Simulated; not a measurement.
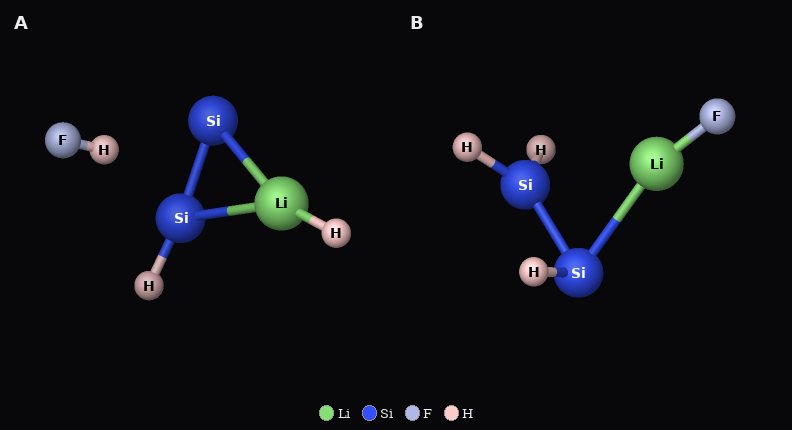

2 stationary structures of one formula. State: charge −1, singlet. Geometries: PBE-D4/def2-SVPD. Electronic energies: PBE-D4/def2-SVPD, without zero-point energy. No frequency run is at hand to confirm each as a minimum. Each is one conformer, not always the lowest.

### Which is lowest in energy, and by how much?

B is lowest (C1); A lies 276.8 kJ/mol above it (C1).

Cost: of two timed runs behind this (inputs of 7 atoms), the shorter took 65 s of wall time and the longer 97 s, on 2 threads of Arm Neoverse V1. The hosts were shared, so the times are rough. The program was a development build.
